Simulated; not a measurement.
# N_C in C: formation energy and charge states

N on a C site (N_C) in C (Fd3̄m), in a supercell of 216 atoms, by HSE06. Formation energies are given with chemical potentials of the pure elements. The solid line is the lowest formation energy, dotted lines continue each charge state, and the slope is the charge.

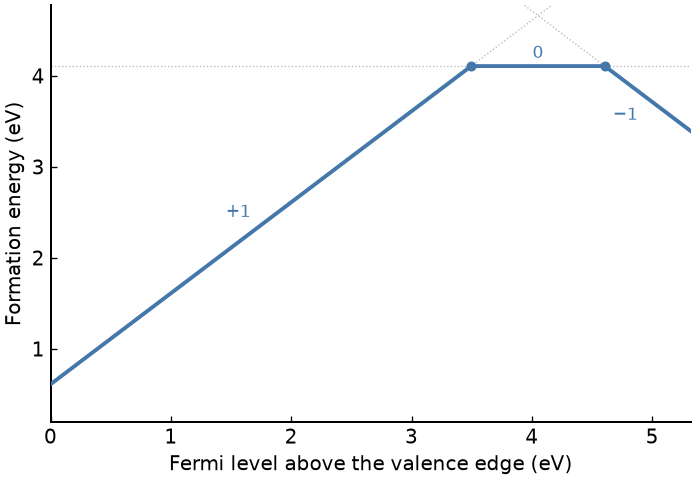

From the valence edge to the conduction edge the lowest charge state goes +1 → 0 → −1. The transition levels are ε(+1/0) = 3.50 eV and ε(0/−1) = 4.61 eV above the valence edge.

Charge states from +1 to −1 were run. The corrections for finite cell size reach 0.32 eV. The gap is 5.32 eV in HSE06. N is taken from the pure element. If one of its compounds is more stable under these conditions, the defect costs more, by the same amount in every charge state.

Unless a measurement is named, the values are calculated.

Measured cost of this study's runs, whether or not they are used above, on shared hosts:

| run | level | formula | atoms | charge | k-mesh | cutoff | hardware | runs | wall time |
| --- | --- | --- | --- | --- | --- | --- | --- | --- | --- |
| cell relaxation | HSE06 | C | 2 | 0 | 10×10×10 | 420 eV | 10 threads of AMD EPYC 7R13 (Zen 3) | 1 | 14 s |
| relaxation of atoms, from a saved state | HSE06 | C215N | 216 | -1 | 1×1×1 | 420 eV | 1 × NVIDIA H100 80GB HBM3 with 10 threads of AMD EPYC 7R13 (Zen 3) | 1 | 25 s |
| relaxation of atoms, from a saved state | HSE06, spin-polarised | C215N | 216 | 0 | 1×1×1 | 420 eV | 1 × NVIDIA H100 80GB HBM3 with 10 threads of AMD EPYC 7R13 (Zen 3) | 1 | 31 s |
| relaxation of atoms, from a saved state | HSE06 | C215N | 216 | +1 | 1×1×1 | 420 eV | 1 × NVIDIA H100 80GB HBM3 with 10 threads of AMD EPYC 7R13 (Zen 3) | 1 | 21 s |
| SCF, from a saved state | HSE06 | C215N | 216 | -1 | 1×1×1 | 420 eV | 1 × NVIDIA H100 80GB HBM3 with 10 threads of AMD EPYC 7R13 (Zen 3) | 2 | 12 to 21 s each |
| SCF and fields at the nuclei, from a saved state | HSE06, spin-polarised | C215N | 216 | 0 | 1×1×1 | 420 eV | 1 × NVIDIA H100 80GB HBM3 with 10 threads of AMD EPYC 7R13 (Zen 3) | 1 | 32 s |
| SCF, from a saved state | HSE06 | C215N | 216 | +1 | 1×1×1 | 420 eV | 1 × NVIDIA H100 80GB HBM3 with 10 threads of AMD EPYC 7R13 (Zen 3) | 2 | 9.8 to 23 s each |
| SCF and bands | HSE06 | C | 8 | 0 | 3×3×3 | 420 eV | 1 × NVIDIA H100 80GB HBM3 with 10 threads of AMD EPYC 7R13 (Zen 3) | 2 | 11 s to 2 min each |
| SCF, from a saved state | HSE06, spin-polarised | C215N | 216 | 0 | 1×1×1 | 420 eV | 1 × NVIDIA H100 80GB HBM3 with 10 threads of AMD EPYC 7R13 (Zen 3) | 1 | 45 s |
| place-levels (post-processing) | HSE06 | C215N | 216 | 0 | – | – | 10 threads of AMD EPYC 7R13 (Zen 3) | 1 | 0.35 s |

Each time is that of one step. Some steps read the files of earlier runs, which need not all be listed here.
